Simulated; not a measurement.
## Geometry relaxation of Sc5AlN6 (part 1 of 2)

The run: geometry relaxation of Sc5AlN6 (P4/mmm, 12 atoms in the cell). Method and program: DFT PBE, scalar-relativistic, plane waves, PAW, no spin polarisation.

The structure was made by a generator, so it may or may not be a known phase. Figures and captions count atoms from 1; the log counts them from 0 in places.

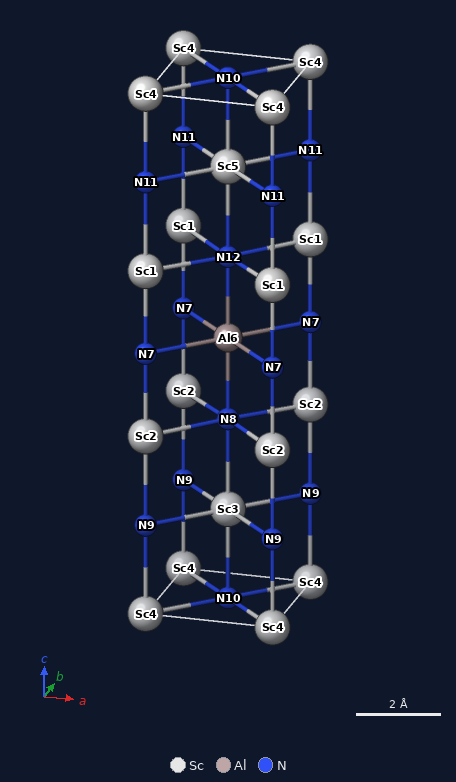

*The structure as given in the input (ball-and-stick view of the cell of the calculation, seen at an oblique angle; atoms are numbered from 1 in the order of the input). An atom can appear more than once, as a periodic image.*

### Input file
```yaml
crystal:
  lattice:
    - [3.1604587, 0.0, 0.0]
    - [0.0, 3.1604587, 0.0]
    - [0.0, 0.0, 13.2943238]
  atoms:
    - { symbol: Sc, position: [0.0, 0.0, 0.658773] }
    - { symbol: Sc, position: [0.0, 0.0, 0.341227] }
    - { symbol: Sc, position: [0.5, 0.5, 0.170602] }
    - { symbol: Sc, position: [0.0, 0.0, 0.0] }
    - { symbol: Sc, position: [0.5, 0.5, 0.829398] }
    - { symbol: Al, position: [0.5, 0.5, 0.5] }
    - { symbol: "N", position: [0.0, 0.0, 0.5] }
    - { symbol: "N", position: [0.5, 0.5, 0.344095] }
    - { symbol: "N", position: [0.0, 0.0, 0.16994] }
    - { symbol: "N", position: [0.5, 0.5, 0.0] }
    - { symbol: "N", position: [0.0, 0.0, 0.83006] }
    - { symbol: "N", position: [0.5, 0.5, 0.655905] }
basis:
  ecutwfc: 420
kpoints:
  mp_grid: { grid: [12, 12, 4] }
hamiltonian:
  xc: pbe
scf:
  occupations: { method: gaussian, width: 0.01 }
output:
  forces: true
  stress: true
  eigenvalues: true
relax:
  adjacent_minimum: "off"
  f_tol: 0.001
  max_steps: 60
  cell: { stress_tol: 0.01 }
```

Hardware: 4 threads of Arm Neoverse V2, 112 GiB of memory available, shared host.

Launched with:
```bash
dft run input.yaml --threads 4 --pin off --max-ram 8192MiB --backend cpu --events-out ev --progress --plain --runs-dir out
```

### The program's output
```
Engine: dft, aarch64-unknown-linux-gnu
Pseudopotentials: kind: paw
Pseudopotential: Sc, paw, valence charge 11, recommended cutoff 420 eV (normal), Sc.paw
Pseudopotential: Al, paw, valence charge 3, recommended cutoff 420 eV (normal), Al.paw
Pseudopotential: N, paw, valence charge 5, recommended cutoff 420 eV (normal), N.paw
Functional definition: PBE
  parameter kappa = 0.804
  parameter beta = 0.06672455060314922
  exchange = pbe_x(kappa = kappa, mu = beta*pi^2/3)
  correlation = pbe_c(beta = beta)
Crystal: 12 atoms, lattice volume = 132.790 Å³
Basis set: ecut = 420 eV, 2613 PW (Γ), exchange–correlation on 48×48×180 points (8 copies of the dense FFT grid, shifted against one another)
Bands: 56, of which v1, the nominal top of the filled ones, is band 44 counted from 1 (43 counted from 0)
Symmetry: 16 space group operations
Space group: P4/mmm (ITA 123), of the structure as read, at distance tolerance 5.1e-5 Å
k-points: 84 of 576
Non-local potential: Sc, projectors of the file, l = 0: 3, l = 1: 2, l = 2: 3, l = 3: 1
Non-local potential: Al, projectors of the file, l = 0: 2, l = 1: 2, l = 2: 1
Non-local potential: N, projectors of the file, l = 0: 2, l = 1: 2, l = 2: 1
PAW form: soft (Blöchl's): semilocal exchange-correlation on the pseudo side does not see the compensation charge
PAW one-centre angular grid: Sc, 590 points (default); XC on 64 Gauss nodes
PAW one-centre angular grid: Al, 110 points (default); XC on 64 Gauss nodes
PAW one-centre angular grid: N, 110 points (default); XC on 64 Gauss nodes
Initial density: superposition of atomic densities (neutral atoms: chi_scale 0, normalization atom), corrected by the library's trained network
Initial wavefunctions: pseudopotential atomic-orbital guess
Functional: x = pbe(κ = 0.804, μ = 0.2195149727645171), c = pbe(β = 0.06672455060314922)
SCF iter   1: F=—  HF=-13541.278138 eV  |F-HF|=—  |Δ(HF+E_count)|=         —  Δρ=2.53e-3  dr2=7.48e-3  ethr=1.77e-3  ⟨swp⟩=5.0  Hψ=17544  notcnv=0  defer=30
preconditioner: auto → Resta (q_TF=auto, 2.547 Å⁻¹)  ε∞=3.7  [insulator: Δε(μ)=0.086 eV  Ē_g=17.281 eV  σ=0.010 eV  W_gap=1.00  n_scr=38 (ndim 8)  ℏωp=28.5 eV  f_vac=0.000  D(μ)=0.00/eV (n_scr^D=0)  ε∞_Penn≈3.7]
SCF iter   2: F=—  HF=-13541.275430 eV  |F-HF|=—  |Δ(HF+E_count)|=   2.71e-3  Δρ=1.31e-3  dr2=1.36e-3  ethr=8.50e-6  ⟨swp⟩=2.5  Hψ=7887  notcnv=0  defer=531
SCF iter   3: F=—  HF=-13541.275333 eV  |F-HF|=—  |Δ(HF+E_count)|=   9.68e-5  Δρ=6.28e-4  dr2=3.74e-4  ethr=1.55e-6  ⟨swp⟩=2.0  Hψ=6313  notcnv=0  defer=531
SCF iter   4: F=—  HF=-13541.275310 eV  |F-HF|=—  |Δ(HF+E_count)|=   2.30e-5  Δρ=1.20e-4  dr2=2.10e-5  ethr=4.25e-7  ⟨swp⟩=2.0  Hψ=6166  notcnv=0  defer=531
SCF iter   5: F=—  HF=-13541.275253 eV  |F-HF|=—  |Δ(HF+E_count)|=   5.78e-5  Δρ=6.59e-5  dr2=4.82e-6  ethr=2.38e-8  ⟨swp⟩=2.1  Hψ=7328  notcnv=0  defer=531
SCF iter   6: F=—  HF=-13541.275252 eV  |F-HF|=—  |Δ(HF+E_count)|=   7.55e-8  Δρ=2.31e-5  dr2=5.25e-7  ethr=5.48e-9  ⟨swp⟩=2.1  Hψ=5320  notcnv=0  defer=531
SCF iter   7: F=-13541.275252 eV  HF=-13541.275253 eV  |F-HF|=5.63e-8  |Δ(HF+E_count)|=   2.59e-8  Δρ=7.76e-6  dr2=8.33e-8  ethr=1.14e-10  ⟨swp⟩=11.1  Hψ=18698  notcnv=0
SCF 1 converged in 7 iterations: F = -13541.275252 eV  dr2 = 8.33e-8
  greatest PAW one-centre occupation: 0.998 electrons in one spin orbital (limit 2), on the Sc atom at site 1 (counted from 0), in its partial waves of l = 0
relax step   1: F+E_penalty+E_count = -13541.27525246 eV  Δ(F+E_penalty+E_count) = +0.000e0 eV  max|allowed force component| = 2.718e-3 eV/Å  Δτ_max = 0.0000 Å  P = -0.003 GPa  Ω = 132.790 Å³  (7 SCF iters, dr2 threshold 1.00e-7 eV, accepted)
Initial density: handed on by an earlier stage of this run
Initial wavefunctions: those handed on with the density
iter 1 solved again at ethr=8.75e-10 eV; its pass at ethr=3.10e-3 eV (dr2=7.70e-7 eV) is discarded
SCF iter   1: F=—  HF=-13541.275310 eV  |F-HF|=—  |Δ(HF+E_count)|=         —  Δρ=2.18e-5  dr2=8.27e-7  ethr=8.75e-10  ⟨swp⟩=2.2  Hψ=16611  notcnv=0
preconditioner: auto → Resta (q_TF=auto, 2.547 Å⁻¹)  ε∞=3.7  [insulator: Δε(μ)=0.060 eV  Ē_g=17.271 eV  σ=0.010 eV  W_gap=1.00  n_scr=38 (ndim 8)  ℏωp=28.5 eV  f_vac=0.000  D(μ)=0.00/eV (n_scr^D=0)  ε∞_Penn≈3.7]
SCF iter   2: F=—  HF=-13541.275255 eV  |F-HF|=—  |Δ(HF+E_count)|=   5.53e-5  Δρ=1.03e-5  dr2=9.92e-8  ethr=8.75e-10  ⟨swp⟩=2.4  Hψ=8466  notcnv=0
SCF iter   3: F=—  HF=-13541.275255 eV  |F-HF|=—  |Δ(HF+E_count)|=   1.40e-8  Δρ=4.58e-6  dr2=2.21e-8  ethr=1.13e-10  ⟨swp⟩=2.4  Hψ=6605  notcnv=0
SCF iter   4: F=—  HF=-13541.275255 eV  |F-HF|=—  |Δ(HF+E_count)|=   1.49e-9  Δρ=2.24e-6  dr2=7.91e-9  ethr=2.52e-11  ⟨swp⟩=2.0  Hψ=6619  notcnv=0
SCF iter   5: F=-13541.275255 eV  HF=-13541.275255 eV  |F-HF|=1.13e-10  |Δ(HF+E_count)|=   1.38e-9  Δρ=5.95e-7  dr2=3.46e-10  ethr=1.27e-12  ⟨swp⟩=4.3  Hψ=17421  notcnv=0
SCF 2 converged in 5 iterations: F = -13541.275255 eV  dr2 = 3.46e-10
relax step   2: F+E_penalty+E_count = -13541.27525507 eV  Δ(F+E_penalty+E_count) = -2.604e-6 eV  max|allowed force component| = 7.916e-4 eV/Å  Δτ_max = 0.0002 Å  P = -0.002 GPa  Ω = 132.790 Å³  energy of the carried Pulay correction = +7.962e-7 eV  (5 SCF iters, dr2 threshold 1.12e-9 eV, accepted)
Initial wavefunctions: pseudopotential atomic-orbital guess (no wavefunctions were taken with the density)
iter 1 solved again at ethr=9.11e-9 eV; its pass at ethr=3.10e-3 eV (dr2=8.02e-6 eV) is discarded
SCF iter   1: F=—  HF=-13541.275305 eV  |F-HF|=—  |Δ(HF+E_count)|=         —  Δρ=1.16e-5  dr2=6.44e-8  ethr=9.11e-9  ⟨swp⟩=4.4  Hψ=32130  notcnv=0
preconditioner: auto → Resta (q_TF=auto, 2.547 Å⁻¹)  ε∞=3.7  [insulator: Δε(μ)=0.059 eV  Ē_g=17.271 eV  σ=0.010 eV  W_gap=1.00  n_scr=38 (ndim 8)  ℏωp=28.5 eV  f_vac=0.000  D(μ)=0.00/eV (n_scr^D=0)  ε∞_Penn≈3.7]
SCF iter   2: F=—  HF=-13541.275250 eV  |F-HF|=—  |Δ(HF+E_count)|=   5.51e-5  Δρ=6.16e-6  dr2=3.28e-8  ethr=7.32e-11  ⟨swp⟩=3.0  Hψ=10947  notcnv=0
SCF iter   3: F=—  HF=-13541.275250 eV  |F-HF|=—  |Δ(HF+E_count)|=   1.45e-9  Δρ=3.58e-6  dr2=7.11e-9  ethr=3.73e-11  ⟨swp⟩=2.0  Hψ=6322  notcnv=0
SCF iter   4: F=—  HF=-13541.275250 eV  |F-HF|=—  |Δ(HF+E_count)|=   2.46e-9  Δρ=2.57e-6  dr2=3.23e-9  ethr=8.08e-12  ⟨swp⟩=1.0  Hψ=4704  notcnv=0
SCF iter   5: F=—  HF=-13541.275250 eV  |F-HF|=—  |Δ(HF+E_count)|=   2.13e-9  Δρ=1.51e-6  dr2=1.08e-9  ethr=3.67e-12  ⟨swp⟩=1.2  Hψ=4717  notcnv=0
SCF iter   6: F=—  HF=-13541.275250 eV  |F-HF|=—  |Δ(HF+E_count)|=   1.05e-9  Δρ=5.40e-7  dr2=1.59e-10  ethr=1.22e-12  ⟨swp⟩=2.0  Hψ=6320  notcnv=0
SCF iter   7: F=—  HF=-13541.275250 eV  |F-HF|=—  |Δ(HF+E_count)|=  7.82e-11  Δρ=3.40e-7  dr2=5.42e-11  ethr=1.00e-12  ⟨swp⟩=1.0  Hψ=4704  notcnv=0
SCF iter   8: F=—  HF=-13541.275250 eV  |F-HF|=—  |Δ(HF+E_count)|=  4.00e-11  Δρ=2.07e-7  dr2=2.13e-11  ethr=1.00e-12  ⟨swp⟩=1.0  Hψ=4704  notcnv=0
SCF iter   9: F=—  HF=-13541.275250 eV  |F-HF|=—  |Δ(HF+E_count)|=  1.46e-11  Δρ=1.18e-7  dr2=6.76e-12  ethr=1.00e-12  ⟨swp⟩=1.0  Hψ=4704  notcnv=0
SCF iter  10: F=-13541.275250 eV  HF=-13541.275250 eV  |F-HF|=1.82e-12  |Δ(HF+E_count)|=  7.28e-12  Δρ=4.27e-9  dr2=1.90e-14  ethr=1.00e-12  ⟨swp⟩=4.9  Hψ=15477  notcnv=0
SCF 3 converged in 10 iterations: F = -13541.275250 eV  dr2 = 1.90e-14
relax step   3: F+E_penalty+E_count = -13541.27524957 eV  Δ(F+E_penalty+E_count) = +5.501e-6 eV  max|allowed force component| = 7.941e-4 eV/Å  Δτ_max = 0.0000 Å  P = -0.002 GPa  Ω = 132.790 Å³  stress off target by 1.28e-2 GPa  SCF on the basis re-selected at this cell (its energy is not comparable with the rows above)  (10 SCF iters)
basis re-selected at this cell: Δ(F+E_penalty+E_count) = +5.501e-6 eV, ΔP = -0.000 GPa vs the last step (what re-selecting the basis moved, of the pressure what is left beyond the Pulay correction that the steps carried, after the strain that the cell walked since its last selection, with what the two solves' SCF thresholds leave and, on support functions, any second-order correction that the steps lacked; it is no measure of the basis error at this ecutwfc). This SCF's stress stands 1.28e-2 GPa from its target on what of the cell is left free (relax.cell.stress_tol is 1.00e-2 GPa) and its largest allowed force component is 7.94e-4 eV/Å (relax.f_tol is 1.00e-3 eV/Å): not within both, so this SCF does not close the relaxation
Crystal: 12 atoms, lattice volume = 132.789 Å³
iter 1 solved again at ethr=1.02e-9 eV; its pass at ethr=3.10e-3 eV (dr2=8.97e-7 eV) is discarded
SCF iter   1: F=—  HF=-13541.275309 eV  |F-HF|=—  |Δ(HF+E_count)|=         —  Δρ=2.50e-5  dr2=9.61e-7  ethr=1.02e-9  ⟨swp⟩=2.3  Hψ=16694  notcnv=0
SCF iter   2: F=—  HF=-13541.275253 eV  |F-HF|=—  |Δ(HF+E_count)|=   5.58e-5  Δρ=1.16e-5  dr2=1.33e-7  ethr=1.02e-9  ⟨swp⟩=2.4  Hψ=8459  notcnv=0
SCF iter   3: F=—  HF=-13541.275253 eV  |F-HF|=—  |Δ(HF+E_count)|=   2.20e-8  Δρ=5.80e-6  dr2=3.40e-8  ethr=1.51e-10  ⟨swp⟩=2.3  Hψ=6043  notcnv=0
SCF iter   4: F=—  HF=-13541.275253 eV  |F-HF|=—  |Δ(HF+E_count)|=   4.13e-9  Δρ=2.57e-6  dr2=9.69e-9  ethr=3.86e-11  ⟨swp⟩=2.0  Hψ=6652  notcnv=0
SCF iter   5: F=-13541.275253 eV  HF=-13541.275253 eV  |F-HF|=3.64e-12  |Δ(HF+E_count)|=   1.81e-9  Δρ=7.04e-7  dr2=3.39e-10  ethr=1.00e-12  ⟨swp⟩=3.9  Hψ=16860  notcnv=0
SCF 4 converged in 5 iterations: F = -13541.275253 eV  dr2 = 3.39e-10
relax step   4: F+E_penalty+E_count = -13541.27525344 eV  Δ(F+E_penalty+E_count) = -3.872e-6 eV  max|allowed force component| = 7.237e-4 eV/Å  Δτ_max = 0.0001 Å  P = +0.001 GPa  Ω = 132.789 Å³  energy of the carried Pulay correction = +3.260e-6 eV  (5 SCF iters, dr2 threshold 4.11e-10 eV, accepted)
iter 1 solved again at ethr=9.10e-9 eV; its pass at ethr=3.10e-3 eV (dr2=8.00e-6 eV) is discarded
SCF iter   1: F=—  HF=-13541.275295 eV  |F-HF|=—  |Δ(HF+E_count)|=         —  Δρ=1.18e-5  dr2=6.62e-8  ethr=9.10e-9  ⟨swp⟩=4.4  Hψ=32152  notcnv=0
SCF iter   2: F=—  HF=-13541.275239 eV  |F-HF|=—  |Δ(HF+E_count)|=   5.57e-5  Δρ=6.08e-6  dr2=3.23e-8  ethr=7.52e-11  ⟨swp⟩=3.0  Hψ=10918  notcnv=0
SCF iter   3: F=—  HF=-13541.275239 eV  |F-HF|=—  |Δ(HF+E_count)|=   1.24e-9  Δρ=3.49e-6  dr2=6.82e-9  ethr=3.67e-11  ⟨swp⟩=2.0  Hψ=6328  notcnv=0
SCF iter   4: F=—  HF=-13541.275239 eV  |F-HF|=—  |Δ(HF+E_count)|=   2.37e-9  Δρ=2.48e-6  dr2=3.00e-9  ethr=7.75e-12  ⟨swp⟩=1.0  Hψ=4706  notcnv=0
SCF iter   5: F=—  HF=-13541.275239 eV  |F-HF|=—  |Δ(HF+E_count)|=   2.00e-9  Δρ=1.43e-6  dr2=9.67e-10  ethr=3.40e-12  ⟨swp⟩=1.2  Hψ=4722  notcnv=0
SCF iter   6: F=—  HF=-13541.275239 eV  |F-HF|=—  |Δ(HF+E_count)|=  9.66e-10  Δρ=4.70e-7  dr2=1.24e-10  ethr=1.10e-12  ⟨swp⟩=2.0  Hψ=6367  notcnv=0
SCF iter   7: F=—  HF=-13541.275239 eV  |F-HF|=—  |Δ(HF+E_count)|=  4.55e-11  Δρ=3.36e-7  dr2=5.33e-11  ethr=1.00e-12  ⟨swp⟩=1.0  Hψ=4704  notcnv=0
SCF iter   8: F=—  HF=-13541.275239 eV  |F-HF|=—  |Δ(HF+E_count)|=  4.18e-11  Δρ=1.82e-7  dr2=1.63e-11  ethr=1.00e-12  ⟨swp⟩=1.0  Hψ=4704  notcnv=0
SCF iter   9: F=—  HF=-13541.275239 eV  |F-HF|=—  |Δ(HF+E_count)|=  1.09e-11  Δρ=1.13e-7  dr2=6.28e-12  ethr=1.00e-12  ⟨swp⟩=1.0  Hψ=4704  notcnv=0
SCF iter  10: F=-13541.275239 eV  HF=-13541.275239 eV  |F-HF|=1.82e-12  |Δ(HF+E_count)|=  5.46e-12  Δρ=3.87e-9  dr2=1.60e-14  ethr=1.00e-12  ⟨swp⟩=4.9  Hψ=15177  notcnv=0
SCF 5 converged in 10 iterations: F = -13541.275239 eV  dr2 = 1.60e-14
relax step   5: F+E_penalty+E_count = -13541.27523892 eV  Δ(F+E_penalty+E_count) = +1.451e-5 eV  max|allowed force component| = 7.214e-4 eV/Å  Δτ_max = 0.0000 Å  P = +0.001 GPa  Ω = 132.789 Å³  stress off target by 7.20e-4 GPa  SCF on the basis re-selected at this cell (its energy is not comparable with the rows above)  (10 SCF iters)
```

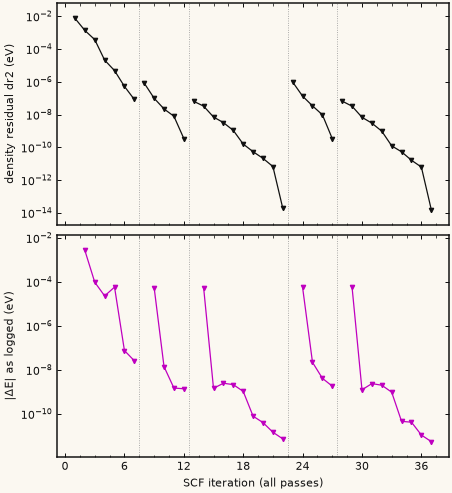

*Convergence of the self-consistent field: density residual dr2 and size of the energy change against the SCF iteration. The dotted lines part the SCF passes of the relaxation: geometry steps, rejected trials and re-solves on a re-selected basis.*

The 5 passes take 5 to 10 iterations each, 37 in all.

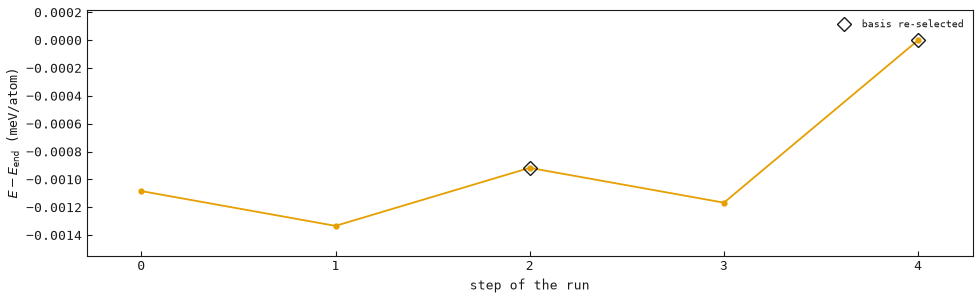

*Progress of the relaxation, step by step (the first geometry is step 0 here and step 1 in the log).*

The atoms keep their places (all moves are under 0.005 Å). The cell doesn't change. The space group stays P4/mmm (No. 123). Over 2 geometry steps the energy falls by next to nothing (0.0 meV per atom). Largest force component: 0.0027 eV/Å at the start, 0.00072 eV/Å at the end. Pressure: 0.00 GPa at the start and 0.00 GPa at the end. 1 further SCF at an unchanged geometry re-selected the plane-wave basis for the new cell. The energy change given includes the shifts at the re-selections in mid-walk, which come without any move. A last SCF at the same geometry on a re-selected plane-wave basis shifts the energy by +0.0 meV per atom. (Atoms are counted from 1 in the order of the input.)

Cost: the PBE cell relaxation behind this (12 atoms in its input) took 59 s of wall time on 4 threads of Arm Neoverse V2. The machine was shared, and the program was a development build.
